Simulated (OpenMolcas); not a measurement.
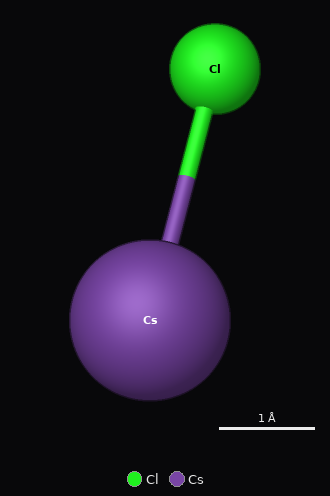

*The input geometry (ball-and-stick view, seen at an oblique angle). Sticks mark near contacts.*

Run report: CsCl, excited-state calculation (part 1 of 4)

System: CsCl, SMILES [Cl][Cs].
Method: CASPT2/ANO-R1, sfX2C (OpenMolcas 26.06).

### Input
```
&GATEWAY
 Coord
 2
 angstrom
 Cl       0.000000       0.000000       0.000000
 Cs       0.000000       0.000000       2.906272
 Basis = ANO-R1
 Group = NoSym

&SEWARD

&RASSCF
 FileOrb = $CurrDir/step2.RasOrb
 Spin = 1
 Nactel = 4 0 0
 Inactive = 34
 Ras2 = 3
 CIRoot = 3 3 1
 OrbListing = Nothing
 OrbAppear = Compact

&CASPT2
 Multistate = all
 Imaginary = 0.2

&RASSI
 NrOfJobIphs = 1 all
 IphNames
 JOBMIX
 EJob
```

Machine: 1 thread of Arm Neoverse V1, 24 GiB of memory available, shared host.

Launched with:
```bash
export MOLCAS_MEM=1860
pymolcas step3.input > step3.log
```

### The program's output
```
--- Start Module: gateway ---

                                              &GATEWAY

                       available to each process: 1.9 GB of memory, 1 thread

++    Symmetry information:
      ---------------------

                    Character Table for C1

                             E
                    a        1  x, y, xy, Rz, z, xz, Ry, yz, Rx, I
--

++    Basis set information:
      ----------------------

      Basis set label: CL.ANO-R...4S3P1D.

      Electronic valence basis set:
      ------------------
      Associated Effective Charge  17.000000 au
      Associated Actual Charge     17.000000 au
      Nuclear Model: Finite nucleus - Gaussian distribution
        Gaussian exponent, Xi/bohr**(-2):  3.84638E+08

      Shell  nPrim  nBasis  Cartesian Spherical Contaminant
         s      17       4        X
         p      11       3        X
         d       7       1                 X

      Basis set label: CS.ANO-R...7S5P3D1F.

      Electronic valence basis set:
      ------------------
      Associated Effective Charge  55.000000 au
      Associated Actual Charge     55.000000 au
      Nuclear Model: Finite nucleus - Gaussian distribution
        Gaussian exponent, Xi/bohr**(-2):  1.79507E+08

      Shell  nPrim  nBasis  Cartesian Spherical Contaminant
         s      25       7        X
         p      18       5        X
         d      12       3                 X
         f       5       1                 X
--

++    Molecular structure info:
      -------------------------

                    ************************************************
                    **** Cartesian Coordinates / bohr, angstrom ****
                    ************************************************

     Center  Label                x              y              z                     x              y              z
        1      CL1              0.000000       0.000000       0.000000              0.000000       0.000000       0.000000
        2      CS2              0.000000       0.000000       5.492058              0.000000       0.000000       2.906272
--

            Nuclear Potential Energy            170.24583104 au

--- Stop Module: gateway /rc=_RC_ALL_IS_WELL_ ---

--- Start Module: seward ---

                                              &SEWARD

                       available to each process: 1.9 GB of memory, 1 thread

               SEWARD will generate:
                  Multipole Moment integrals up to order  2
                  Kinetic Energy integrals
                  Nuclear Attraction integrals (finite nuclei - Gaussian type)
                  One-Electron Hamiltonian integrals
                  Velocity integrals
                  Relativistic X2C integrals
                  Orbital angular momentum around (  0.0000   0.0000   4.3480 )
                  Velocity quadrupole around (  0.0000   0.0000   4.3480 )
                  Atomic mean-field integrals
                  Two-Electron Repulsion integrals

                   Integrals are discarded if absolute value <: 1.00E-14
                   Integral cutoff threshold is set to       <: 1.00E-16

            Nuclear Potential Energy            170.24583104 au

      Basis set specifications :
      Symmetry species         a
      Basis functions           62

--- Stop Module: seward /rc=_RC_ALL_IS_WELL_ ---
--- Module seward spent 4 seconds ---

--- Start Module: rasscf ---

                                              &RASSCF

                       available to each process: 1.9 GB of memory, 1 thread

      Header of the ONEINT file:
      --------------------------

      OrdInt status: non-squared

      Cartesian coordinates in angstrom:
      -----------------------------------------------------
      No.  Label        X            Y            Z
      -----------------------------------------------------
       1   CL1        0.00000000   0.00000000   0.00000000
       2   CS2        0.00000000   0.00000000   2.90627200
      -----------------------------------------------------
      Nuclear repulsion energy =  170.24583104

++    Wave function specifications:
      -----------------------------

      Number of closed shell electrons          68
      Number of electrons in active shells       4
      Max number of holes in RAS1 space          0
      Max nr of electrons in RAS3 space          0
      Number of inactive orbitals               34
      Number of active orbitals                  3
      Number of secondary orbitals              25
      Spin quantum number                      0.0
      State symmetry                             1
--

++    Orbital specifications:
      -----------------------

      Symmetry species                           1
                                                 a
      Frozen orbitals                            0
      Inactive orbitals                         34
      Active orbitals                            3
      RAS1 orbitals                              0
      RAS2 orbitals                              3
      RAS3 orbitals                              0
      Secondary orbitals                        25
      Deleted orbitals                           0
      Number of basis functions                 62
--

++    CI expansion specifications:
      ----------------------------

      Number of CSFs                             6
      Number of spin combinations                6
      Number of determinants                     9
      Number of root(s) required                 3
      Root chosen for geometry opt.              3
      CI roots used                              1     2     3
      weights                                0.333 0.333 0.333
      highest root included in the CI            3
      max. size of the explicit Hamiltonian      6
--

++    Optimization specifications:
      ----------------------------

      RASSCF algorithm: Conventional
      Maximum number of macro iterations       200
      Maximum number of SX iterations          100
      Threshold for RASSCF energy            1.000E-08
      Threshold for max MO rotation          1.000E-01
      Threshold for max BLB element          1.000E-04
      Level shift parameter                  5.000E-01
      Make Quasi-Newton update
--

      The MO-coefficients are taken from the file:
      step2.RasOrb
      Title: RASSCF average (pseudo-natural) orbitals

      Total molecular charge    0.00

      ************************************************************************************************************************
      *                                            Wave function control section                                             *
      ************************************************************************************************************************

                                         RASSCF iterations: Energy and convergence statistics
                                         ----------------------------------------------------

          iter iter root      energy       change     param      element    value   shift minimum  type update hh:mm:ss
 Nr of preliminary CI iterations:   1
      Total energies have been shifted. Add                -8000.00 au
        1   1    2    0  -244.02233599    0.00E+00  -1.67E-06   36  40 1 -8.48E-07   0.32   0.00    SX    NO    0:00:00
        2   1    2    0  -244.02233599   -5.28E-11  -7.99E-07   36  40 1 -3.98E-07   0.32   0.00    SX    NO    0:00:00
        3   1    2    0  -244.02233599    7.28E-12  -3.88E-07   36  40 1 -1.91E-07   0.32   0.00    SX    NO    0:00:00
        4   1    2    0  -244.02233599   -1.09E-11   2.63E-07   37  41 1 -1.14E-07   0.32   0.00    SX    NO    0:00:00
      Convergence after  4 iterations
        5   1    2    0  -244.02233599   -3.46E-11   2.63E-07   37  41 1 -8.40E-08   0.32   0.00    SX    NO    0:00:00

      ************************************************************************************************************************
                                                      Wave function printout:
                       occupation of active orbitals, and spin coupling of open shells (u,d: Spin up or down)
      ************************************************************************************************************************

      Note: transformation to natural orbitals
      has been made, which may change the order of the CSFs.

      printout of CI-coefficients larger than  0.05 for root  1
      energy=   -8244.104621
      conf/sym  111     Coeff  Weight
             1  220   0.99077 0.98163
             2  2ud   0.13553 0.01837

      printout of CI-coefficients larger than  0.05 for root  2
      energy=   -8243.982231
      conf/sym  111     Coeff  Weight
             4  u2d  -1.00000 1.00000

      printout of CI-coefficients larger than  0.05 for root  3
      energy=   -8243.980156
      conf/sym  111     Coeff  Weight
             1  220  -0.13553 0.01837
             2  2ud   0.99077 0.98163

      Natural orbitals and occupation numbers for root  1
      sym 1:   1.999997   1.999772   0.000230

      Natural orbitals and occupation numbers for root  2
      sym 1:   1.000000   2.000000   1.000000

      Natural orbitals and occupation numbers for root  3
      sym 1:   1.999996   1.191924   0.808079

      ************************************************************************************************************************
      *                                                    Final results                                                     *
      ************************************************************************************************************************

++    Final optimization conditions:
      ------------------------------

      Average CI energy                           -8244.02233599
      RASSCF energy for state  3                  -8243.98015595
      Super-CI energy                                -0.00000000
      RASSCF energy change                           -0.00000000
      Max change in MO coefficients               4.992E-07
      Max non-diagonal density matrix element     2.627E-07
      Maximum BLB matrix element                 -8.404E-08
      (orbital pair  37,  41 in symmetry   1)
      Norm of electronic gradient            1.208E-01
--

      Final state energy(ies):
      ------------------------

::    RASSCF root number  1 Total energy:  -8244.10462117
::    RASSCF root number  2 Total energy:  -8243.98223086
::    RASSCF root number  3 Total energy:  -8243.98015595
      Von Neumann Entropy (Root   1) =  0.00167

      Mulliken population analysis for root number:  1
      -----------------------------------------------

++    Molecular charges:
      ------------------

      Mulliken charges per centre
      ---------------------------

                CL1     CS2
      Total   17.9328 54.0672

      N-E     -0.9328  0.9328

      Total electronic charge=   72.000000

      Total            charge=   -0.000000
--

      Expectation values of various properties for root number:  1
      -----------------------------------------------------------

++    Molecular properties:
      ---------------------

      Charge (e):
                      =   -0.0000
      Dipole Moment (debye):
      Origin of the operator (angstrom)=    0.0000    0.0000    2.3009
                   X= -8.9957E-12               Y= -7.4892E-12               Z=  1.2499E+01           Total=  1.2499E+01
      Quadrupole Moment (debye*angstrom):
      Origin of the operator (angstrom)=    0.0000    0.0000    2.3009
                  XX= -3.7950E+01              XY= -1.2199E-02              XZ=  1.6774E-11              YY= -3.7942E+01
                  YZ=  1.3977E-11              ZZ= -5.9251E+01
      In traceless form (debye*angstrom)
                  XX=  1.0647E+01              XY= -1.8298E-02              XZ=  2.5160E-11              YY=  1.0659E+01
                  YZ=  2.0965E-11              ZZ= -2.1305E+01
--

      LoProp population analysis for root number:  1
      -----------------------------------------------

++    LoProp analysis:
      ----------------

++    Static properties:
      ------------------

      LoProp Charges per center

                   CL1      CS2
      Nuclear     17.0000  55.0000
      Electronic -17.9244 -54.0756

      Total       -0.9244   0.9244
--

      Natural Bond Order analysis for root number:  1

++    Natural Bond Order analysis
      ---------------------------
      Based on LoProp computed density
      -------------------------------------------------------------------------------------
      Atom A       Atom B       Bond Order
      -------------------------------------------------------------------------------------
      The remaining   35.947 electrons are to be considered as diffuse
--

--

      Von Neumann Entropy (Root   2) =  1.00000

      Mulliken population analysis for root number:  2
      -----------------------------------------------

++    Molecular charges:
      ------------------

      Mulliken charges per centre
      ---------------------------

                CL1     CS2
      Total   16.9082 55.0918

      N-E      0.0918 -0.0918

      Total electronic charge=   72.000000

      Total            charge=   -0.000000
--

      Expectation values of various properties for root number:  2
      -----------------------------------------------------------

++    Molecular properties:
      ---------------------

      Charge (e):
                      =   -0.0000
      Dipole Moment (debye):
      Origin of the operator (angstrom)=    0.0000    0.0000    2.3009
                   X= -4.0160E-11               Y= -2.9583E-11               Z= -3.2812E+00           Total=  3.2812E+00
      Quadrupole Moment (debye*angstrom):
      Origin of the operator (angstrom)=    0.0000    0.0000    2.3009
                  XX= -5.5721E+01              XY=  1.0589E+00              XZ= -9.9880E-10              YY= -5.6407E+01
                  YZ= -7.2563E-10              ZZ= -5.5321E+01
      In traceless form (debye*angstrom)
                  XX=  1.4306E-01              XY=  1.5884E+00              XZ= -1.4982E-09              YY= -8.8585E-01
                  YZ= -1.0885E-09              ZZ=  7.4279E-01
--

      LoProp population analysis for root number:  2
      -----------------------------------------------

++    LoProp analysis:
      ----------------

++    Static properties:
      ------------------

      LoProp Charges per center

                   CL1      CS2
      Nuclear     17.0000  55.0000
      Electronic -16.9871 -55.0129

      Total        0.0129  -0.0129
--

      Natural Bond Order analysis for root number:  2

++    Natural Bond Order analysis
      ---------------------------
      Based on LoProp computed density
      -------------------------------------------------------------------------------------
      Atom A       Atom B       Bond Order
      -------------------------------------------------------------------------------------
      NBO located      0.958 non-bonded electrons on atom CL1
      NBO located      0.972 non-bonded electrons on atom CL1
      NBO located      0.999 non-bonded electrons on atom CL1
      NBO located      1.000 non-bonded electrons on atom CL1
      NBO located      1.000 non-bonded electrons on atom CL1
      NBO located      1.000 non-bonded electrons on atom CL1
      NBO located      1.000 non-bonded electrons on atom CL1
      NBO located      0.965 non-bonded electrons on atom CS2
      NBO located      0.989 non-bonded electrons on atom CS2
      NBO located      0.998 non-bonded electrons on atom CS2
      NBO located      0.999 non-bonded electrons on atom CS2
      NBO located      1.000 non-bonded electrons on atom CS2
      NBO located      1.000 non-bonded electrons on atom CS2
      NBO located      1.000 non-bonded electrons on atom CS2
      NBO located      1.000 non-bonded electrons on atom CS2
      NBO located      1.000 non-bonded electrons on atom CS2
      NBO located      1.000 non-bonded electrons on atom CS2
      NBO located      1.000 non-bonded electrons on atom CS2
      NBO located      1.000 non-bonded electrons on atom CS2
      NBO located      1.000 non-bonded electrons on atom CS2
      NBO located      1.000 non-bonded electrons on atom CS2
      NBO located      1.000 non-bonded electrons on atom CS2
      NBO located      1.000 non-bonded electrons on atom CS2
      NBO located      1.000 non-bonded electrons on atom CS2
      NBO located      1.000 non-bonded electrons on atom CS2
      NBO located      1.000 non-bonded electrons on atom CS2
      NBO located      1.000 non-bonded electrons on atom CS2
      NBO located      1.000 non-bonded electrons on atom CS2
      NBO located      1.000 non-bonded electrons on atom CS2
      NBO located      1.000 non-bonded electrons on atom CS2
      NBO located      1.000 non-bonded electrons on atom CS2
      NBO located      1.000 non-bonded electrons on atom CS2
      NBO located      1.000 non-bonded electrons on atom CS2
      NBO located      1.000 non-bonded electrons on atom CS2
      The remaining    1.901 electrons are to be considered as diffuse
--

--

      Von Neumann Entropy (Root   3) =  0.97327

      Mulliken population analysis for root number:  3
      -----------------------------------------------

++    Molecular charges:
      ------------------

      Mulliken charges per centre
      ---------------------------

                CL1     CS2
      Total   16.9648 55.0352
```

Run time: the OpenMolcas run behind this (2 atoms in its input) needed 7.8 s on one thread of Arm Neoverse V1. The machine was shared with other jobs, which can slow a run.
